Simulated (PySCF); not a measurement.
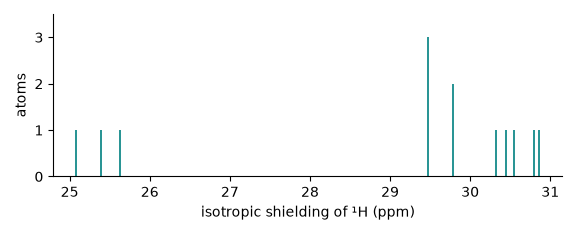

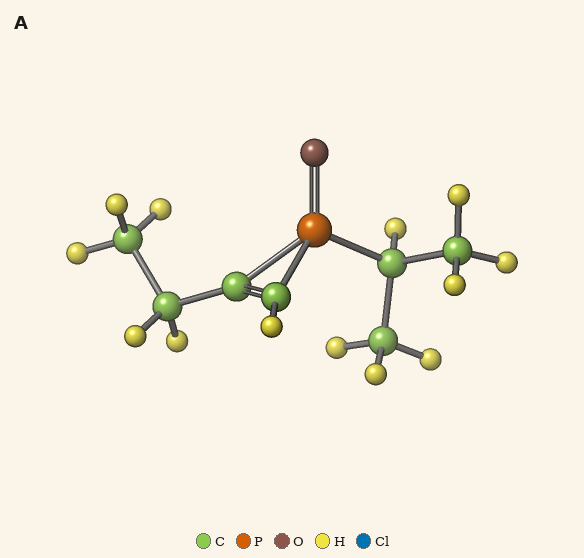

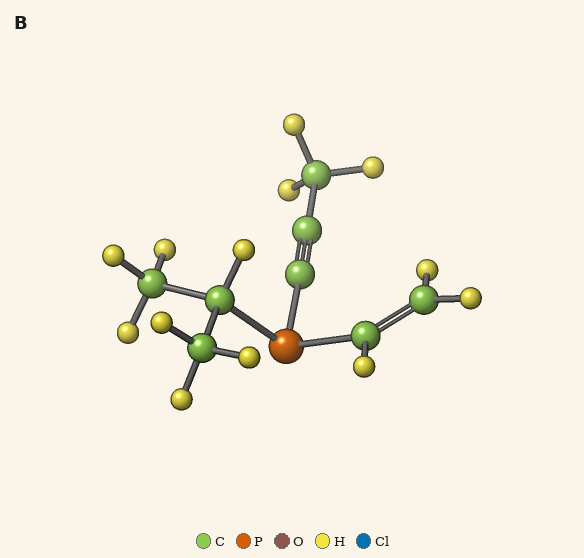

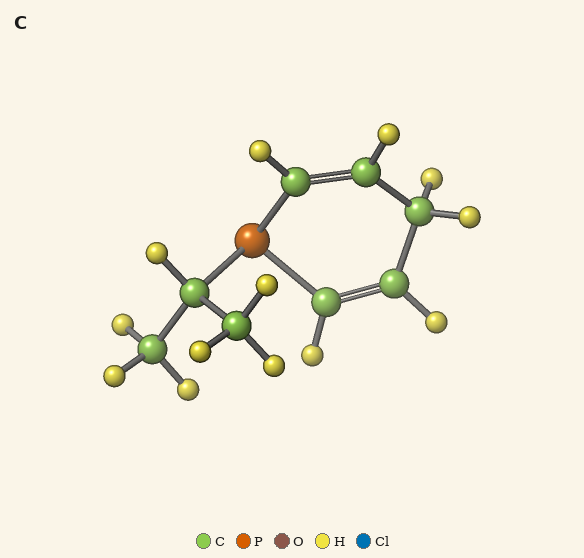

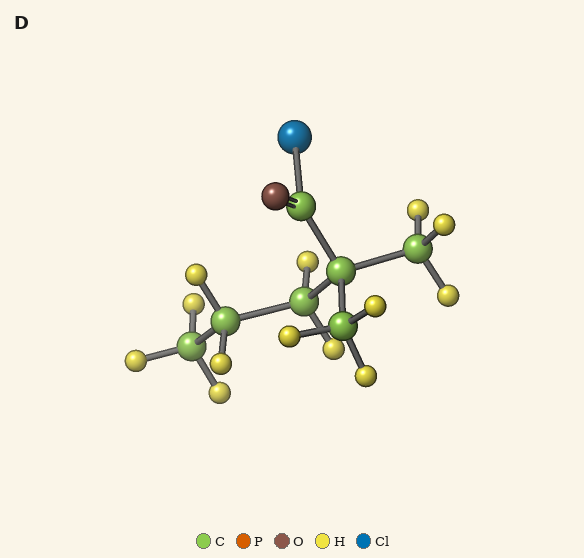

The sticks are computed shieldings of one of the molecules, for one fixed geometry (GFN2-xTB) with near-equal lines merged to their mean. Low shielding means a high chemical shift. Method: GIAO PBE0/pcSseg-1 NMR shielding, non-relativistic, gas phase (PySCF 2.14.0).

> Which molecule gives this pattern?

B, `C=CP(C#CC)C(C)C`. Its 13 H atoms give lines at 25.08, 25.39, 25.63, 29.47 (3 atoms), 29.79 (2 atoms), 30.32, 30.44, 30.54, 30.79, 30.86 ppm.

The geometry is semi-empirical. Around P such bond lengths and angles can be off by a tenth of an ångström or more and by several degrees, and values that hang on the shape move with them.

Run times: 4 timed runs behind this (PBE0/pcSseg-1 NMR shielding; inputs of 22 atoms) took 2 to 2.7 min of wall time each, on one thread (processor not recorded).
